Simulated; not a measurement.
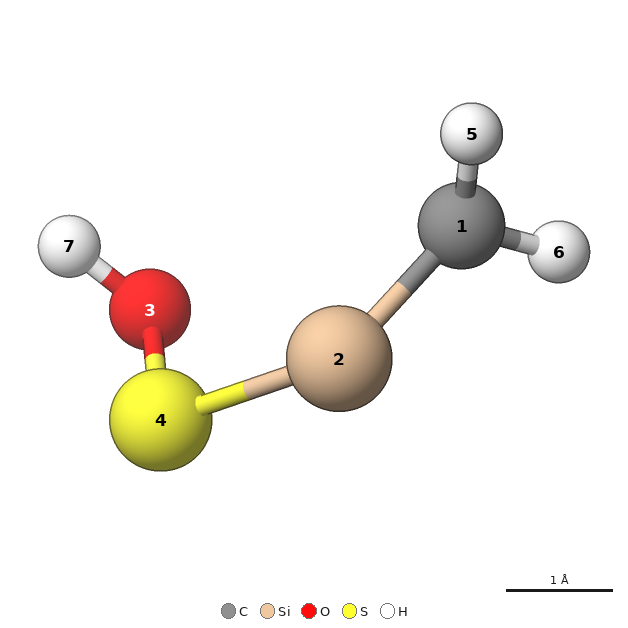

The view is orthographic, and the bar gives the scale. The species has charge +1 and is a spin singlet. The computed structure is the end point of a PBE-D4/def2-SVP optimisation. No frequency run is at hand to confirm it as a minimum.

Write Cartesian coordinates in Å in the frame of the picture: x to the right, y up, z towards the viewer, origin at the mean of the atomic positions.

```xyz
7
CH3OSSi
C    1.39   0.50   0.61
Si   0.22  -0.77   0.95
O   -1.58  -0.30  -1.44
S   -1.48  -1.35  -0.16
H    1.48   1.37   1.28
H    2.31   0.25   0.04
H   -2.35   0.30  -1.29
```

Run time: the run behind this (7 atoms in its input) took 21 s of wall time on 2 threads of Arm Neoverse V1. The host was shared, and the program was a development build.
